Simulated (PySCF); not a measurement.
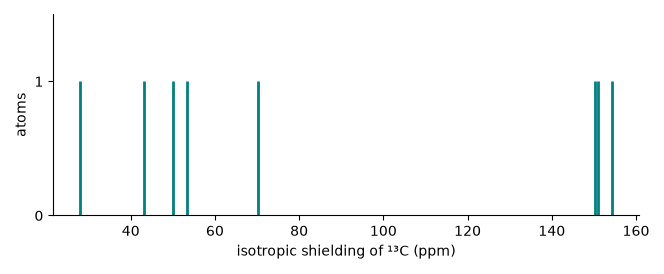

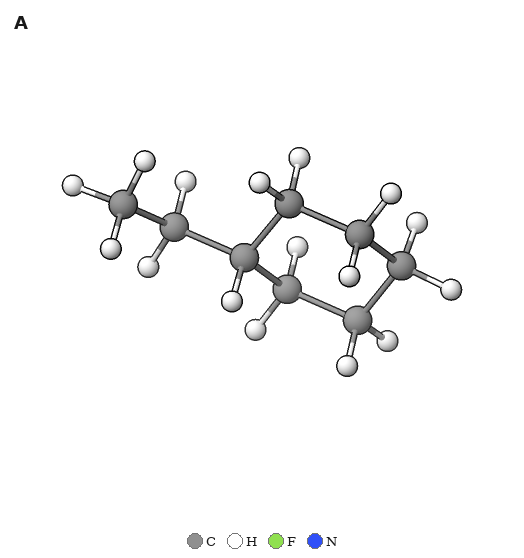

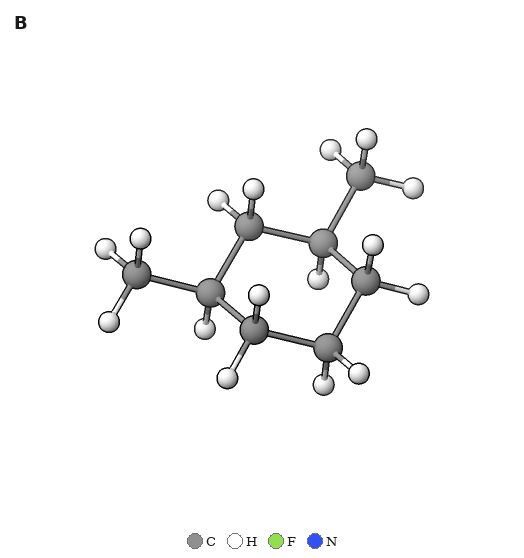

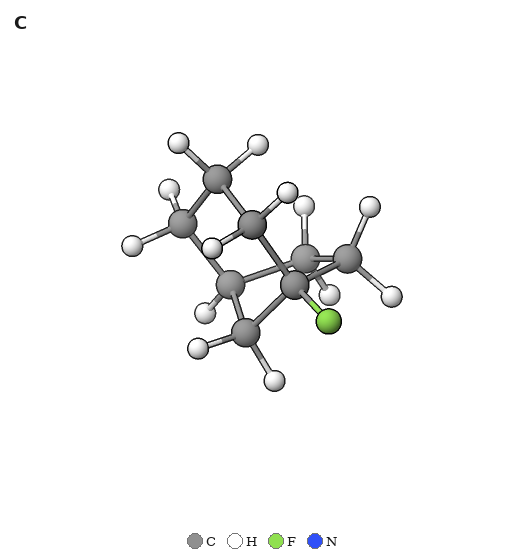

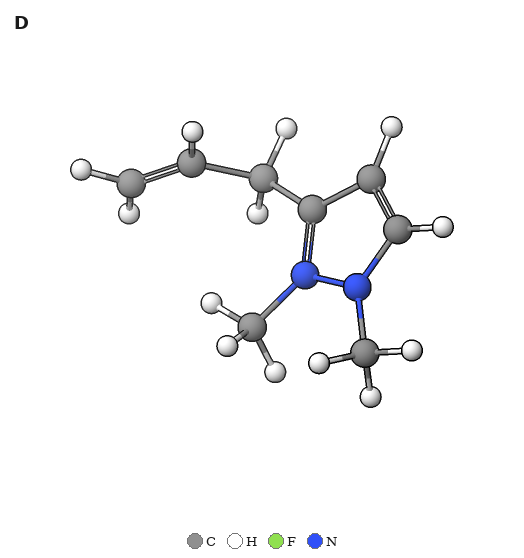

The sticks are computed shieldings of one of the molecules, for one fixed geometry (GFN2-xTB) with near-equal lines merged to their mean. Low shielding means a high chemical shift. Method: GIAO PBE0/pcSseg-1 NMR shielding, non-relativistic, gas phase (PySCF 2.14.0).

**Which molecule gives this pattern?**

D, `C=CCc1ccn(C)[n+]1C`. Its 8 C atoms give lines at 27.9, 43.3, 49.9, 53.4, 70.2, 150.2, 150.9, 154.3 ppm.

Time and hardware: 4 timed runs behind this (PBE0/pcSseg-1 NMR shielding; inputs of 22 to 24 atoms) took 31 to 49 s of wall time each, on one thread (processor not recorded).
